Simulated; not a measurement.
C₂H₈OSi₂ (SMILES O=CC([SiH3])[SiH3])

Input

```
crystal:
  periodic: [false, false, false]
  atoms:
    - { symbol: O, position_ang: [-2.1407, -0.5509, 1.1916] }
    - { symbol: C, position_ang: [-1.3944, 0.399, 0.9731] }
    - { symbol: C, position_ang: [-0.0054, 0.2185, 0.4876] }
    - { symbol: Si, position_ang: [0.6529, -1.5097, 0.1865] }
    - { symbol: Si, position_ang: [0.3423, 1.0989, -1.1155] }
    - { symbol: H, position_ang: [-1.6925, 1.4623, 1.1757] }
    - { symbol: H, position_ang: [0.6881, 0.6542, 1.2866] }
    - { symbol: H, position_ang: [-0.1516, -2.1636, -0.9024] }
    - { symbol: H, position_ang: [0.4825, -2.3122, 1.473] }
    - { symbol: H, position_ang: [2.0185, -1.5454, -0.1648] }
    - { symbol: H, position_ang: [-0.4829, 0.5624, -2.1922] }
    - { symbol: H, position_ang: [1.7982, 1.0966, -1.4477] }
    - { symbol: H, position_ang: [-0.0945, 2.5553, -0.9367] }
basis:
  gaussian:
    orbitals: def2-SVPD
hamiltonian:
  xc: b3lyp
  dispersion: d3bj
output:
  orbitals: {}
```

Launched as:

```sh
python c2h8osi2_energy.py --basis-set def2-SVPD
```

The calculation used SCF B3LYP, Gaussian basis.

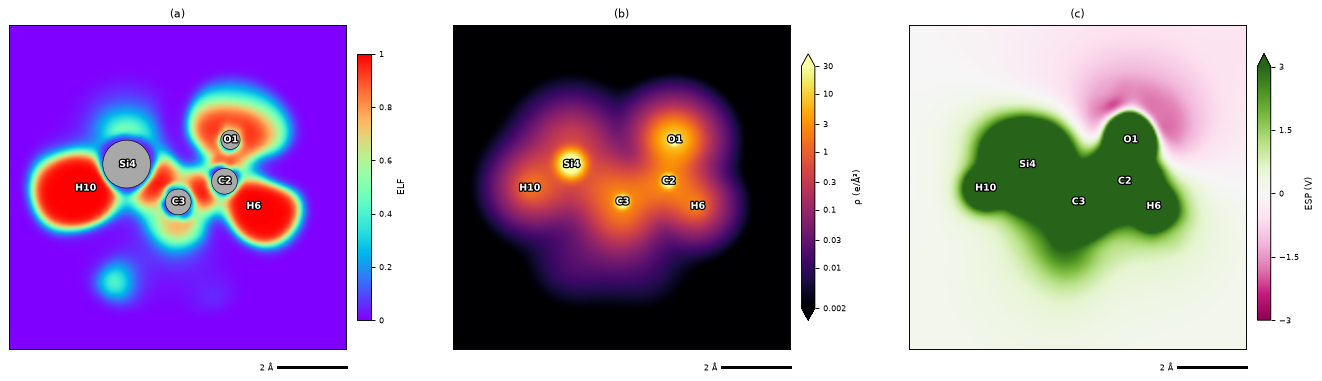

Figure 1. (a) electron localisation function; (b) total electron density; (c) electrostatic potential on the plane of atoms C3, C2 and H6. Grey discs cover the atomic cores in the ELF map.

> Describe what can be read from this map.

The section cuts through O, C, Si and H sites. C–O (1.23 Å): ρ is about 3.2 e/Å³ halfway; the ELF peaks at about 0.85 between the atoms (a multiple bond). C–C (1.48 Å): ρ at the midpoint is about 1.8 e/Å³; the ELF peaks at about 0.95 between the atoms, as expected for a covalent bond. C–Si (1.87 Å): ρ at the midpoint is about 0.94 e/Å³; the ELF peaks at about 0.95 between the atoms, as expected for localised, covalent bonding. C–H (1.12 Å): ρ is about 2 e/Å³ halfway; the ELF climbs to about 1 towards the hydrogen, as it does in any bond to H; an ordinary covalent bond to hydrogen. Si–H (1.41 Å): ρ is about 0.84 e/Å³ halfway; the ELF climbs to about 1 towards the hydrogen. The ELF also peaks beside O1, away from the bonds: lone-pair regions. In this plane, outside the dense part of the molecule, the potential is most negative (−2.1 V) near O1.

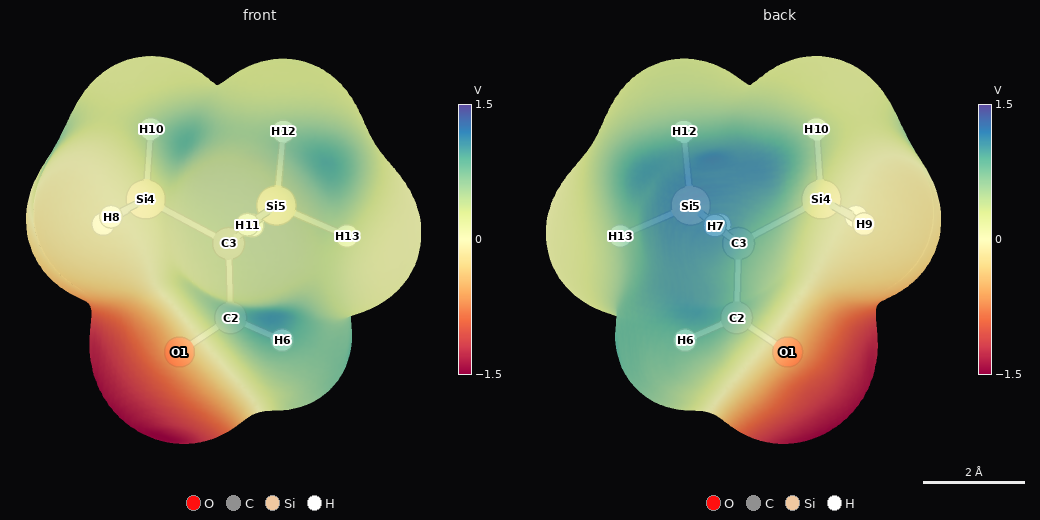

Figure 2. The electrostatic potential painted on the density surface at 0.001 e/bohr³, seen from the front and from behind; red is negative and blue positive.

> Describe the electrostatic potential map.

The most negative region (about −1.5 V) lies over O1, the most positive (about +1.2 V) over Si4 and H7. O1 is a likely acceptor of a hydrogen bond.

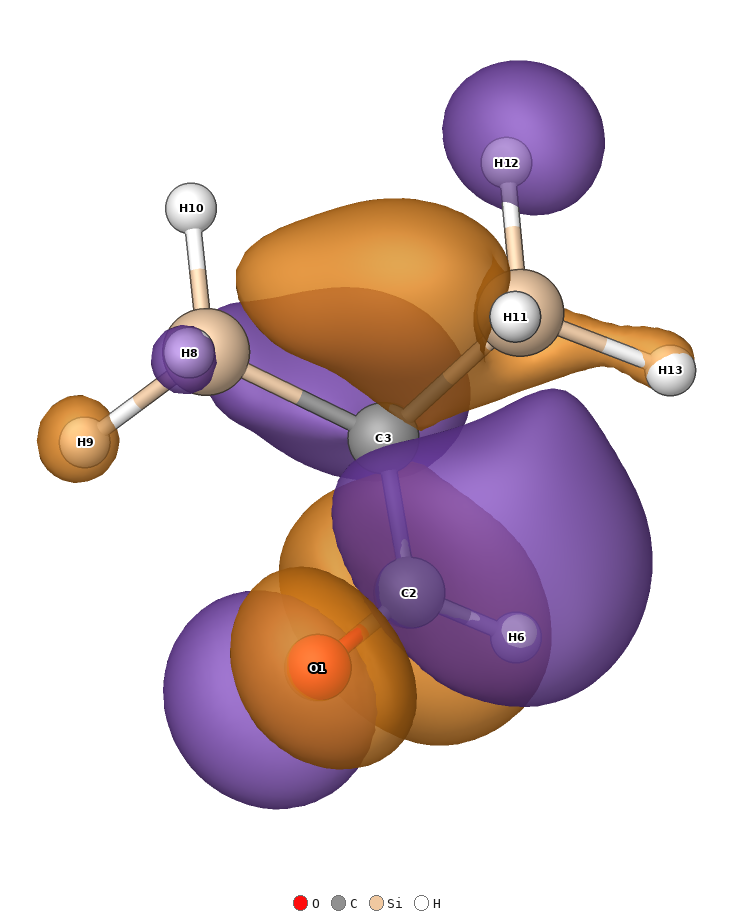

Figure 3. The LUMO at ±0.06 Å⁻³ᐟ² (orange and purple are the two phases), seen across its widest extent.

> What is the character of this orbital?

It lies mainly on C2 (about 40 %), O1 (about 30 %), Si5 (about 10 %) and C3 (about 5 %); π-antibonding (π*) across C2–O1. Its energy is −1.71 eV.

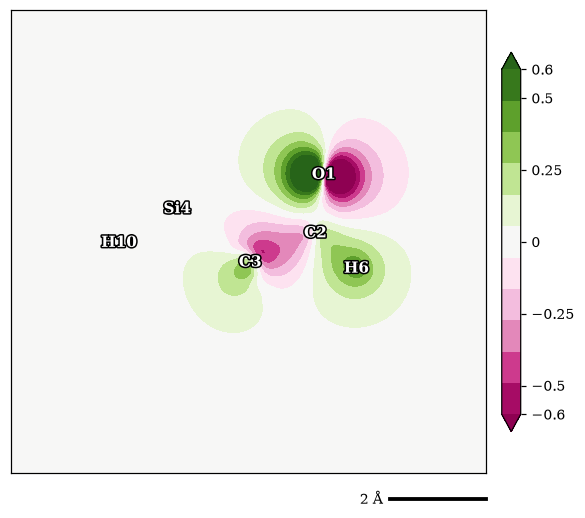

Figure 4. The HOMO on the plane of atoms C2, C3 and Si4 (values in Å⁻³ᐟ²; the overall sign is arbitrary).

> What is the character of this orbital?

It lies mainly on O1 (about 65 %), C2 (about 10 %), C3 (about 10 %) and H6 (about 10 %). Its energy is −7.59 eV.

The run behind this (13 atoms in its input) took 10 s of wall time on one thread of Arm Neoverse V1. The host was shared, so the time is rough. The program was a development build.
